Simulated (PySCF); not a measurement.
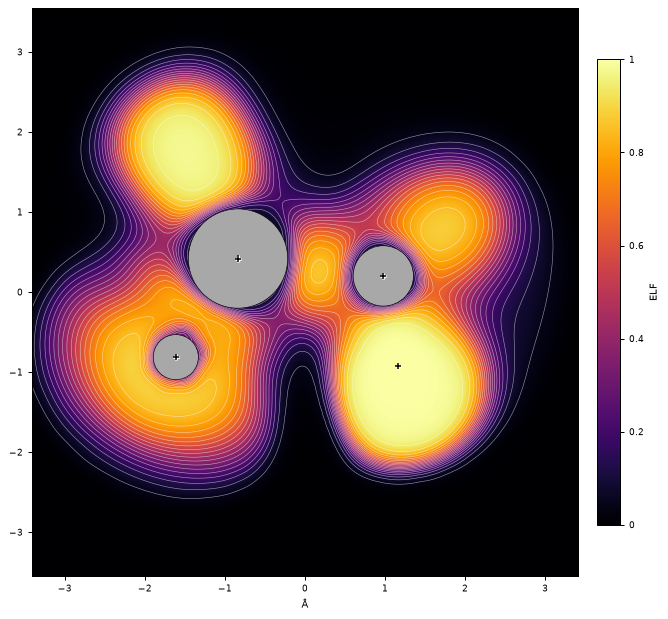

The electron localisation function on a plane through atoms (crosses mark nuclei in the plane; grey discs cover the cores).

These are results of PBE0/pcSseg-1, SCF density, gas phase, non-relativistic in PySCF 2.14.0, not measurements.

Candidates:
A. C4H7ClO2 (SMILES CO[C@H](C)C(=O)Cl)
B. CH7NOSi2 (SMILES C=N[SiH2]O[SiH3])
C. C2H5OP (SMILES O=[PH]1CC1)

**Which candidate gave the map?**

Candidate C: C2H5OP on the plane of atoms P2, C3 and H7, which holds O, P, C and H. P–O (1.46 Å): the ELF peaks at about 0.80 between the atoms; a short, strongly polar bond.

Time and hardware: 3 timed runs behind this (PBE0/pcSseg-1 NMR shielding) needed 17 to 65 s of wall time each, on one thread of Intel Xeon Platinum 8488C (where recorded). Some shared hosts.
